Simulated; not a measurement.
**Energy of MoS$_{2}$ along a strain of the cell**

System: MoS$_{2}$ (slab, 3 atoms in the cell).
Method: DFT PBE+D3(BJ), scalar-relativistic, plane waves, PAW, PAW set soft_1, no spin polarisation.

The 6 runs differ only in the geometry, by a strain of the cell at fixed fractional positions. Against run 4, the strain is εxx = η and εyy = η.

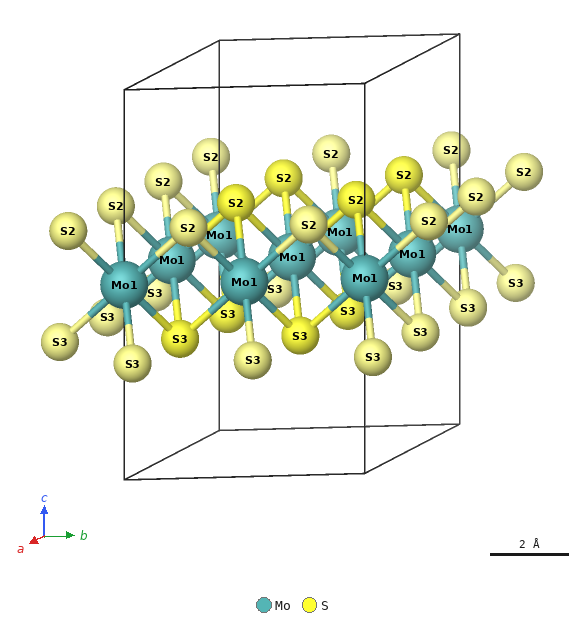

Figure 1. The structure of run 4 (ball-and-stick view of the 2 × 2 repeat of the cell, with the vacuum cut short, seen slightly off an axis; neighbours outside the cell are drawn fainter; atoms are numbered from 1 in the order of the input). An atom can appear more than once, as a periodic image.

### Input of run 4
```yaml
crystal:
  lattice:
    - [3.135, 0.0, 0.0]
    - [-1.5675, 2.7149896409, 0.0]
    - [0.0, 0.0, 32.0]
  atoms:
    - { symbol: Mo, position: [0.0, 0.0, 0.5] }
    - { symbol: S, position: [0.3333333333, 0.6666666667, 0.55246875] }
    - { symbol: S, position: [0.6666666667, 0.3333333333, 0.44753125] }
  periodic: [true, true, false]
basis:
  ecutwfc: 420
kpoints:
  mp_grid: { grid: [15, 15, 1] }
hamiltonian:
  xc: pbe
  pseudopotentials: { kind: paw, paw: { folder: soft_1 } }
  dispersion: d3bj
scf:
  occupations: { method: gaussian, width: 0.1 }
output:
  forces: true
  stress: true
  eigenvalues: true
```

Command:
```bash
dft run input.yaml --threads 2 --pin off --max-ram 6144MiB --backend cpu --events-out ev --progress --plain --runs-dir out
```

Lattice vectors (Å) and fractional positions of run 4:
```
   3.135000    0.000000    0.000000
  -1.567500    2.714990    0.000000
   0.000000    0.000000   32.000000
Mo  0.000000  0.000000  0.500000
S   0.333333  0.666667  0.552469
S   0.666667  0.333333  0.447531
```

Run 2 differs from it as follows:
```diff
-    - [3.135, 0.0, 0.0]
-    - [-1.5675, 2.7149896409, 0.0]
+    - [3.03, 0.0, 0.0]
+    - [-1.515, 2.6240569735, 0.0]
```

### Results, with one run withheld

| run | strain parameter η (%) | free energy per atom, from the lowest run given (meV) |
| --- | --- | --- |
| 1 | −5.0080 | 41.64 |
| 2 | −3.3493 | ? |
| 3 | −1.6587 | 0.00 |
| 4 | 0.0000 | 8.99 |
| 5 | 3.3174 | 72.10 |
| 6 | 5.0080 | 122.72 |

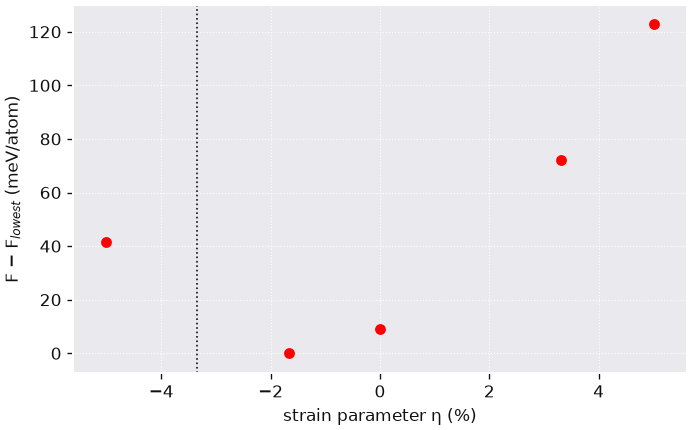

Figure 2. Free energy per atom of the runs given; the dotted line marks run 2.

Fit the runs given and predict run 2.

A cubic polynomial in the coordinate, fitted to the 5 runs given, misses them by at most 0.12 meV per atom. With x = η − 0.3317, it reads F = 12.64 + 12.305 x + 2.8307 x² − 0.091845 x³ (meV per atom). At run 2 it gives 10.28 meV per atom, and the run itself gives 10.06. The fit has its minimum at η = −1.6506 %.

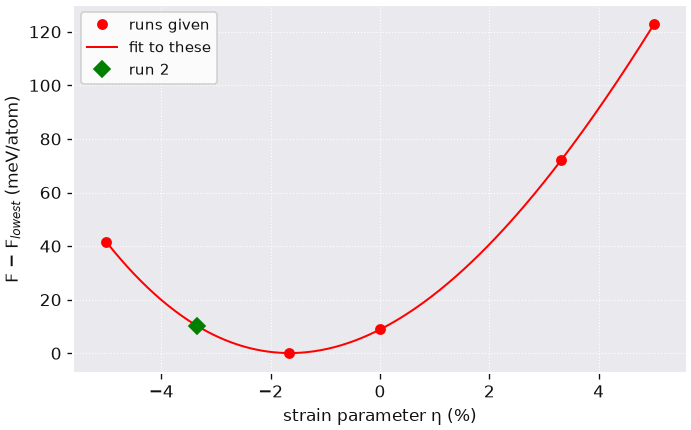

Figure 3. The fit and the withheld run.

### Output, shortened to warnings, some set-up lines, iterations and results (run 2)
```
Basis set: ecut = 420 eV, 4895 PW (Γ), exchange–correlation on 48×48×432 points (8 copies of the dense FFT grid, shifted against one another)
Symmetry: 12 space group operations
k-points: 27 of 225
Initial density: superposition of atomic densities (neutral atoms: chi_scale 0, normalization atom)
[...]
SCF iter   1: F=—  HF=-6764.249174 eV  |F-HF|=—  |Δ(HF+E_count)|=         —  Δρ=3.97e-2  dr2=6.56e0  ethr=3.10e-3  ⟨swp⟩=17.3  Hψ=5279  notcnv=0
SCF iter   2: F=—  HF=-6763.548100 eV  |F-HF|=—  |Δ(HF+E_count)|=   7.01e-1  Δρ=3.11e-2  dr2=3.04e0  ethr=3.10e-3  ⟨swp⟩=4.8  Hψ=1732  notcnv=0  defer=1
SCF iter   3: F=—  HF=-6762.897074 eV  |F-HF|=—  |Δ(HF+E_count)|=   6.51e-1  Δρ=3.45e-3  dr2=3.96e-2  ethr=3.10e-3  ⟨swp⟩=4.0  Hψ=1435  notcnv=0  defer=1
SCF iter   4: F=—  HF=-6762.887118 eV  |F-HF|=—  |Δ(HF+E_count)|=   9.96e-3  Δρ=8.21e-4  dr2=2.52e-3  ethr=1.52e-4  ⟨swp⟩=4.0  Hψ=1398  notcnv=0  defer=1
SCF iter   5: F=—  HF=-6762.887731 eV  |F-HF|=—  |Δ(HF+E_count)|=   6.13e-4  Δρ=2.43e-4  dr2=2.91e-4  ethr=9.68e-6  ⟨swp⟩=3.3  Hψ=837  notcnv=0  defer=1
SCF iter   6: F=—  HF=-6762.887786 eV  |F-HF|=—  |Δ(HF+E_count)|=   5.50e-5  Δρ=5.91e-5  dr2=3.69e-6  ethr=1.12e-6  ⟨swp⟩=3.5  Hψ=968  notcnv=0  defer=1
SCF iter   7: F=—  HF=-6762.887878 eV  |F-HF|=—  |Δ(HF+E_count)|=   9.14e-5  Δρ=1.55e-5  dr2=4.37e-7  ethr=1.42e-8  ⟨swp⟩=4.1  Hψ=1220  notcnv=0  defer=1
SCF iter   8: F=-6762.887879 eV  HF=-6762.887879 eV  |F-HF|=2.06e-8  |Δ(HF+E_count)|=   1.14e-6  Δρ=2.17e-6  dr2=1.94e-8  ethr=3.85e-10  ⟨swp⟩=13.5  Hψ=3406  notcnv=0
SCF 1 converged in 8 iterations: F = -6762.887879 eV  dr2 = 1.94e-8
SCF converged after 8 iterations
Free energy (F): -6762.887879 eV
Harris-Foulkes:  -6762.887879 eV  (|F-HF|=2.06e-8)
Internal energy: -6762.883366 eV  (E = F + TS)
E sigma→0 (E₀):  -6762.885622 eV
Entropy (-TS):   -0.004513 eV (-1.504 meV/atom)
Fermi energy:    -5.144962 eV
--- Per-component energies (eV) ---
  E_band       = -574.568184
  E_kinetic    = 635.469914
  E_local      = -51720.151419  (includes V_loc(G=0)·N_el)
  E_nonlocal   = 217.327596
  E_hartree    = 25428.728079
  E_xc         = -354.571511
  E_vxc        = -385.923687  (∫ρ·V_xc dr)
  E_paw        = -4428.776699  (= ΣΔE_a)
  E_vpaw       = -178.762064  (= ΣTr[D̂ρ^β])
  E_aug_tail   = 0.000047  (compensation charges beyond the density's cutoff)
  E_ewald      = 23460.107025
  E_disp       = -1.016397  (pairwise vdW)
  E_smearing   = -0.004513  (= −TS)
  E_closure    = 0.000000  (closes the sum)
  Σ components = -6762.887879   (vs F -6762.887879, Δ=0.00e0)
--- Forces (eV/Å), atoms counted from 1 ---
  atom   1  Mo     0.00000000     0.00000000     0.00000000
  atom   2  S     -0.00000000     0.00000000    -0.33913719
  atom   3  S      0.00000000    -0.00000000     0.33913719
  max |Σ_I F_I| component: 9.25e-18 eV/Å
--- 2D stress c σ (N/m, compression-positive) ---
        3.579016      -0.000000       0.000000
        0.000000       3.579016       0.000000
        0.000000       0.000000       0.000000
  P = ½ c Tr σ = 3.5790 N/m
```

Run times: 6 timed runs behind this (PBE+D3(BJ) single point; inputs of 3 atoms) needed 4.1 to 4.9 s of wall time each (median 4.4 s), on 2 threads of Arm Neoverse V1. The hosts were shared, so the times are rough. The program was a development build.
